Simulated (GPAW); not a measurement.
# Ta(100): dipole along the normal against field, fitted and tested on a withheld row

System: Ta(100), 8 Ta in the cell. Cell as run: a = 3.310, b = 3.310, c = 25.585 Å, angles 90.0, 90.0, 90.0°, 8 atoms. From the study “Screening of a field by a 8-layer slab of Ta(100)”.

Method: GPAW, PAW setups; slab in vacuum, relaxation; induced dipole against applied field (GPAW 26.7.0). Settings shared by all rows: cutoff 400 eV. The two faces differ by 0.18 eV, the step that the slab's dipole makes (e p/(ε0 A) gives 0.18 eV), so the dipole layer is needed. The lowest atoms were held at bulk positions, which alone makes the faces unlike. The in-plane lattice was kept as typed, which isn't the functional's own and leaves some strain; spin-orbit coupling and temperature are left out.

Results; the value marked ? is withheld:

```csv
field (V/Å),dipole along the normal (e·Å)
-0.2,-0.1834
-0.1,-0.0862
-0.05,-0.0376
0,0.0108
0.05,0.0595
0.1,?
0.2,0.2051
0.3,0.3022
```

Choose a law, fit it, and give the withheld dipole along the normal (field = 0.1 V/Å).

**Law.** In a weak field the induced dipole is proportional to the field, so the points should lie on a straight line whose intercept is the permanent dipole. In symbols, p = c0 + c1 F, with dipole along the normal in e·Å.

**Fit.** Least squares on 7 rows: the means are 0.0285714 for F and 0.0386286 for the value; the sums about the means are Sxx = 0.179286 and Sxy = 0.174109. So c1 = Sxy/Sxx = 0.971127 and c0 = 0.0386286 − c1 × 0.0285714 = 0.010882.

```csv
field (V/Å),computed,fit,computed − fit
-0.2,-0.1834,-0.18334,-0.00006
-0.1,-0.0862,-0.08623,0.00003
-0.05,-0.0376,-0.03767,0.00007
0,0.0108,0.01088,-0.00008
0.05,0.0595,0.05944,0.00006
0.2,0.2051,0.20511,-0.00001
0.3,0.3022,0.30222,-0.00002
```

The slope, 0.971 e Å²/V, is the response of the cell; times 14.40 eV Å it is a polarisability volume α of 14 Å³. Over the cell's area of 10.96 Å², 4πα/A = 16 Å, which in a slab model is d (1 − 1/ε).

**Prediction.** At field = 0.1 V/Å the law predicts 0.10799 e·Å. The computed value is 0.1080 e·Å, within one unit of its last digit of the prediction. The row lies between fitted rows, so this is an interpolation. The miss is of the size of the rounding of the printed values.

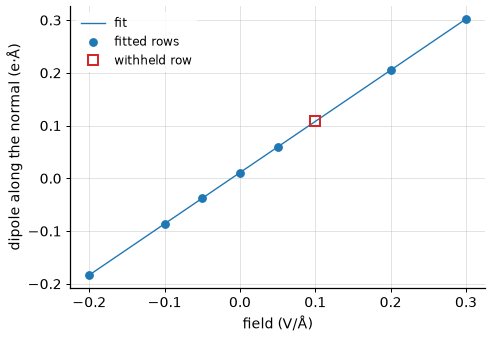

The rows, the fitted law and the withheld row.

Measured cost of this study's runs, whether or not they are used above (GPAW, whole script, PBE, Ta, 8 atoms, k-mesh 10×10, cutoff 400 eV): 8 runs, 3.3 to 8.4 min each, on 1 thread of Intel Xeon 6975P-C (Granite Rapids), shared host.

[Logs are printed without paths, hosts, clocks, repeated set-up lines and the standing remarks that a program may print on its own settings, such as how far it seeks lower states.]

[Hosts, paths, dates, database ids (printed as entryN), source tags and the programs' standing remarks are cut or masked in the printed files.]
